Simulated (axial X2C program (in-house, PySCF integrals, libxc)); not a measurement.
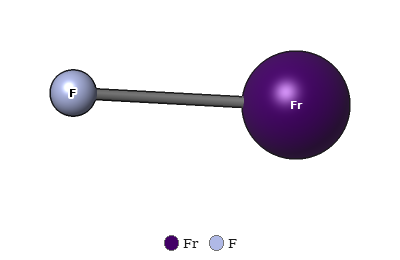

The molecule at the reference distance of 2.393 Å.

**Run report: FrF, relativistic diatomic calculation**

FrF. The reference is closed-shell FrF; the roots are vertical excitation energies. The distance is the PBE0 minimum at charge 0. Computed at this level: EOM-EE-CCSD, two-component X2C with atomic mean-field Coulomb and Gaunt terms, Fr dyall-acv3z, F dyall-av3z (cores contracted) (axial X2C program (in-house, PySCF integrals, libxc)).

### The input
```
{"zs": [87, 9], "q": 0, "bas": ["dyall-acv3z", "dyall-av3z"], "r0": 2.87, "eom": "ee", "thr": -2.0, "nmax": 88}
```

The line is the task of a batch: nuclear charges, charge, bases, a first guess of the distance and further settings. This report covers the levels named above. The log is that of the reference distance 2.393 Å.

The run was one of a batch that the task file lists, launched with:
```bash
python <driver script> task.json out
```

### The program's output
```
two-component X2C + atomic mean field  HF
basis functions 244  fitting functions 1241  grid points 5082
iter        total energy     max residual
   1     -24373.579806957     1.23e+00
   2     -24373.615357449     1.10e-02
   3     -24373.615882421     2.84e-02
   4     -24373.616054296     2.13e-03
   5     -24373.616057695     4.61e-04
   6     -24373.616057967     9.90e-05
   7     -24373.616057986     3.50e-05
   8     -24373.616057989     7.02e-06
   9     -24373.616057990     9.88e-07
converged
one-electron -33533.56991634  Coulomb 9454.38870060  exact exchange -442.60393135  xc functional 0.00000000  nuclear repulsion 173.14908322  atomic mean-field constant -24.97999412
correlated 16  virtual 312  natural virtual 88  E(MP2) -0.439394804  MP2 remainder -0.073057274
iter   CCSD correlation   residual
   1     -0.363802138   1.10e-01
   2     -0.371377012   4.26e-02
   3     -0.373258494   1.34e-02
   4     -0.373369008   5.10e-03
   5     -0.373369705   1.84e-03
   6     -0.373377548   7.75e-04
   7     -0.373379670   3.12e-04
   8     -0.373375917   1.46e-04
   9     -0.373377313   6.27e-05
  10     -0.373377435   2.70e-05
  11     -0.373377744   1.10e-05
  12     -0.373377911   4.75e-06
  13     -0.373377943   2.30e-06
  14     -0.373377948   9.14e-07
(T) -0.008725681449393913  T1 0.0162  D1 0.0260  max T2 0.047
EOM-EE-CCSD roots
2*Omega      energy/Eh   energy/eV  one-particle weight
    0       0.22384949      6.0913      0.932
    0       0.22559771      6.1388      0.931
    0       0.24863197      6.7656      0.924
    0       0.24863436      6.7657      0.924
    0       0.26644998      7.2505      0.932
    2       0.22393783      6.0937      0.932
    2       0.24598275      6.6935      0.925
    2       0.24876722      6.7693      0.924
    2       0.26660455      7.2547      0.932
    4       0.24582949      6.6894      0.925
    4       0.26907127      7.3218      0.932
    4       0.28536412      7.7652      0.933
    6       0.28533769      7.7644      0.933
```

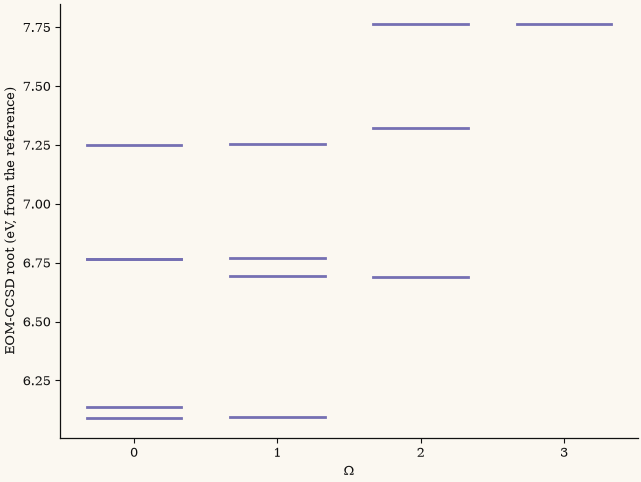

EOM-CCSD roots by Ω at 2.39 Å. The lowest has Ω = 0 and lies at 6.091 eV, with one-particle weight 0.93.

### Results in brief

| quantity | value |
| --- | --- |
| outcome | converged |
| HF energy of the reference FrF | −24373.61606 hartree |
| MP2 energy of the reference FrF | −24374.05545 hartree |
| CCSD energy of the reference FrF (with the MP2 share of the virtual spinors left out of the coupled-cluster step) | −24374.06249 hartree |
| CCSD(T) energy of the reference FrF | −24374.07122 hartree |
| T1 diagnostic (spinor form; for a closed shell √2 times the usual value) | 0.016 |
| hardware | 1 thread of Arm Neoverse V1, 24 GiB of memory available, shared host |
| wall time | 98 s |
| peak memory | 1.1 GiB |
